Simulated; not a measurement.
# BNH (doublet): inputs that go wrong at distance B1–N2 = 1.711 Å

3 inputs are run for BNH (doublet) as typed; the log has to tell whether the result can be used and what must change.

Program: an electronic-structure code, Gaussian basis. Level of theory: the settings change from run to run. These are calculated values, not measurements.

24 further runs of the same task are left out: 5 for a known fault of the program, 16 that didn't finish, 3 set aside as unsound or not needed.

## 1. The geometry

The geometry derives from a PBE0/def2-TZVP stationary point (not a proven minimum). One bond is set to the value named and the two fragments are kept rigid.

3 atoms, charge 0, spin multiplicity 2.

Atoms are counted from 1 here; the program's logs count them from 0.

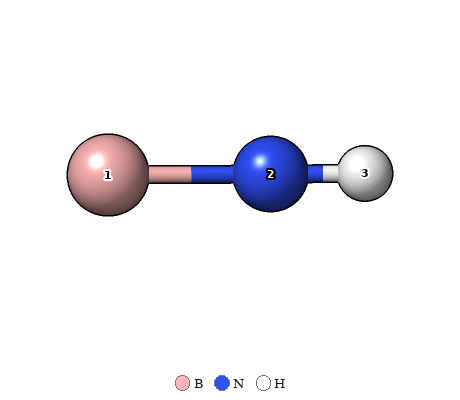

The geometry (boron pink, nitrogen blue, hydrogen white); atoms are numbered from 1 in the order of the file.

Geometry (Å):

```xyz
3
BHN
B     0.0000    0.0000    1.4715
N     0.0000    0.0000   -0.2395
H     0.0000    0.0000   -1.2321
```

## 2. Input 1

The input, in.yaml:

```yaml
crystal:
  periodic: [false, false, false]
  atoms:
    - {symbol: B, position_ang: [0.000000, 0.000000, 1.471546]}
    - {symbol: N, position_ang: [0.000000, 0.000000, -0.239454]}
    - {symbol: H, position_ang: [0.000000, 0.000000, -1.232093]}
basis:
  gaussian: {orbitals: 6-31G}
magnetization: {spin_polarized: false, initial_magnetization: 2}
correlation: {method: ccsdt, electrons: valence}
```

The run is started by

```
> dft run in.yaml --threads 1 --pin off --events-out ev --progress --plain --max-ram 2393MiB
```

Output:

```text
Error: a molecule whose nuclei and cores have a total charge of 13 cannot have a net charge of 0 together with 2 unpaired electrons
```

It took 0.03 s on 1 thread of Arm Neoverse V2, shared host.

Diagnosis: The run was refused. The number of unpaired electrons doesn't fit the electron count. Fix: make charge and initial_magnetization agree.

## 3. Input 2

The input, in.yaml:

```yaml
crystal:
  periodic: [false, false, false]
  atoms:
    - {symbol: B, position_ang: [0.000000, 0.000000, 1.471546]}
    - {symbol: N, position_ang: [0.000000, 0.000000, -0.239454]}
    - {symbol: H, position_ang: [0.000000, 0.000000, -1.232093]}
basis:
  gaussian: {orbitals: 6-31G}
magnetization: {spin_polarized: false, initial_magnetization: 1}
correlation: {method: qcisd_t, electrons: valence, diis_vectors: 2}
```

Launched as before.

Output:

```text
Error: YAML parse error: error: line 10 column 23: unknown variant `qcisd_t`, expected one of mp2, rpa, ccsd, ccsd_t, bccd, bccd_t, ccsdt, ccsdt_q, ccsdt_q_b, ccsdtq, fci, sc_nevpt2, fic_nevpt4_sd, fic_mrcisd_q, fic_mrcisd_q_relaxed
  --> <input>:10:23
   |
 8 |   gaussian: {orbitals: 6-31G}
 9 | magnetization: {spin_polarized: false, initial_magnetization: 1}
10 | correlation: {method: qcisd_t, electrons: valence, diis_vectors: 2}
   |                       ^ unknown variant `qcisd_t`, expected one of mp2, rpa, ccsd, ccsd_t, bccd, bccd_t, ccsdt, ccsdt_q, ccsdt_q_b, ccsdtq, fci, sc_nevpt2, fic_nevpt4_sd, fic_mrcisd_q, fic_mrcisd_q_relaxed
```

It took 0.03 s on 1 thread of Arm Neoverse V2, shared host.

**Diagnosis.** The run was refused. The method's name isn't one that the program knows. To mend it, name one from the list in the message.

## 4. Input 3

The input, in.yaml:

```yaml
crystal:
  periodic: [false, false, false]
  atoms:
    - {symbol: B, position_ang: [0.000000, 0.000000, -0.239454]}
    - {symbol: N, position_ang: [0.000000, 0.000000, -0.239454]}
    - {symbol: H, position_ang: [0.000000, 0.000000, -1.232093]}
basis:
  gaussian: {orbitals: 6-31G}
magnetization: {spin_polarized: true, initial_magnetization: 1}
correlation: {method: ccsd_t, electrons: all}
```

The command is unchanged.

Output:

```text
Error: two nuclei lie on one point
```

Run time: 0.03 s. Hardware: 1 thread of Arm Neoverse V2, shared host.

Diagnosis: The run was refused. One atom lies on top of another. The shortest distance is 0.00 Å, against 0.99 Å in the geometry of step 1. Cure: restore its position.

## 5. How the runs ended

| input | level | ended | cause | time |
| --- | --- | --- | --- | --- |
| 1 | CCSDT on ROHF/6-31G | refused | the number of unpaired electrons doesn't fit the electron count | 0.03 s |
| 2 | 'qcisd_t'/6-31G | refused | the method's name isn't one that the program knows | 0.03 s |
| 3 | CCSD(T) on UHF/6-31G | refused | one atom lies on top of another | 0.03 s |

3 refused.
